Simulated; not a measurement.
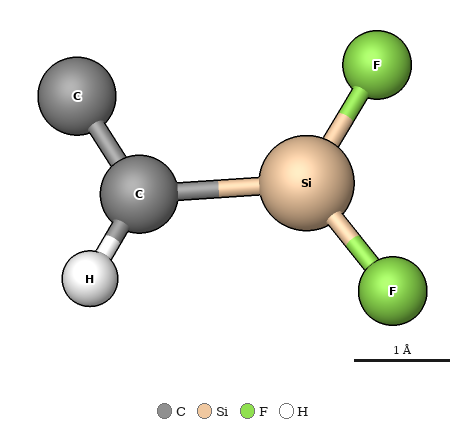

Figure 1. The structure as given in the input (ball-and-stick view, seen at a tilt).

Single-point calculation, with input and output: C₂HF₂Si (charge +1)

C₂HF₂Si, charge +1, computed with HF/def2-SVP, RHF.

The geometry was optimised with PBE0/def2-SVP.

**Output**
```
Functional definition: HF
  name "HF"
  exchange = exact_x
  correlation = 0
764 factors; integrals over basis functions are off by at most 1.1e-3 eV
mean field evaluation 1: about -15327.7281 eV, gradient 5.4e1 eV
mean field evaluation 2: about -15327.7335 eV, gradient 5.4e1 eV
mean field evaluation 4: about -15333.1447 eV, gradient 3.2e0 eV
mean field evaluation 8: about -15333.2016 eV, gradient 1.1e-1 eV
mean field -15333.20177477 eV, -563.4847720052 hartree, gradient 1.1e-5 eV, S^2 0.000000; 0 other end points of the search recorded, 0 dependent functions left out
reference -15333.20177477 eV, -563.4847720052 hartree; 22, 22 occupied and 57, 57 virtual orbitals, 764 factors
Total energy: -15333.20177477 eV, -563.4847720052 hartree
```

This output came from the following input.

**Input**
```yaml
crystal:
  periodic: [false, false, false]
  atoms:
    - {symbol: C, position_ang: [1.363101, -0.888339, 1.039921]}
    - {symbol: C, position_ang: [0.151978, -0.386043, 0.869419]}
    - {symbol: Si, position_ang: [-0.181181, 0.317734, -0.713896]}
    - {symbol: F, position_ang: [-1.562764, 0.947471, -1.062919]}
    - {symbol: F, position_ang: [0.886135, 0.348392, -1.848346]}
    - {symbol: H, position_ang: [-0.615169, -0.403114, 1.669820]}
basis:
  gaussian:
    orbitals: def2-SVP
total_charge: 1
hamiltonian:
  xc: hf
```

Launched with:
```bash
dft run input.yaml --threads 1 --pin off --max-ram 3480MiB --events-out events.jsonl --progress --plain --runs-dir runs
```

**Results in brief**

| quantity | value |
| --- | --- |
| outcome | converged |
| total energy | −563.484772 hartree |
| basis functions | 79 |
| SCF solution under orbital rotations | stable |
| hardware | 1 thread of Arm Neoverse V2, 24 GiB of memory available, shared host |
| wall time | 0.52 s |
| peak memory | 0.12 GiB |
